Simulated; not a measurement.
System: TlAg$_{2}$S$_{2}$, space group P1, 10 atoms in the cell.

```cif
data_structure
_symmetry_space_group_name_H-M 'P 1'
_symmetry_Int_Tables_number 1
_cell_length_a 4.0982
_cell_length_b 8.0792
_cell_length_c 6.6826
_cell_angle_alpha 90.690
_cell_angle_beta 106.886
_cell_angle_gamma 89.730
_cell_volume 211.71
loop_
_atom_site_label
_atom_site_type_symbol
_atom_site_fract_x
_atom_site_fract_y
_atom_site_fract_z
_atom_site_occupancy
Ag1 Ag 0.63950 0.13310 0.42231 1
Ag2 Ag 0.38931 0.64284 0.07714 1
Ag3 Ag 0.37090 0.83762 0.58938 1
Ag4 Ag 0.59713 0.34356 0.90260 1
Tl1 Tl 0.01028 0.99204 0.00641 1
Tl2 Tl 0.01634 0.49725 0.49410 1
S1 S 0.20575 0.38484 0.22597 1
S2 S 0.81063 0.86731 0.26813 1
S3 S 0.80921 0.62568 0.77043 1
S4 S 0.18749 0.12774 0.73052 1
```

DFT with BLYP, PAW plane waves, no spin polarisation, 5×3×3 k mesh, 420 eV cutoff.

What will the density of states look like?

It is a metal. The density of states at the Fermi level is about 4.5 per eV and cell (mean within 0.25 eV), or 0.45 per atom. By projected weight, the states within 0.3 eV of the Fermi level are S 3p (50 %) and Tl 6s (20 %). Over the range shown, the centre of the Ag 4d weight lies 4.3 eV below the Fermi level, and the shell is essentially full. The tallest peak in the window is at −4.4 eV; by projected weight it is Ag 4d almost alone.

The structure was built from a prototype or by substitution, so it need not be a known phase. The atoms aren't at rest in this cell (largest force 3.3 eV/Å), so the relaxed material can differ. The cell is at 11 GPa in this functional. Spin-orbit coupling is left out, which matters for Tl.

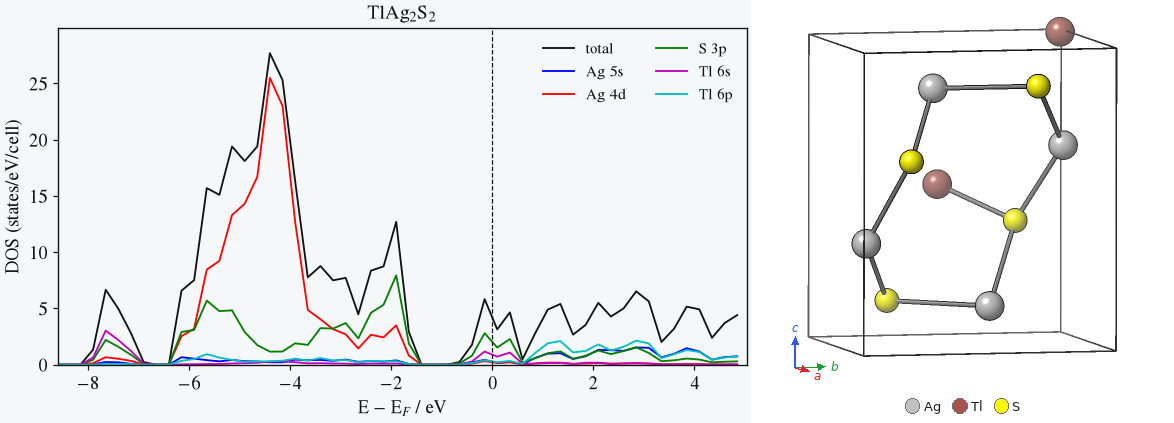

Density of states, beside the structure. Energies are counted from the Fermi level. The partial curves are projected on Löwdin-orthogonalised atomic shells.

The run behind this (10 atoms in its input) took 75 s of wall time on 2 threads (processor not recorded). The program was a development build.
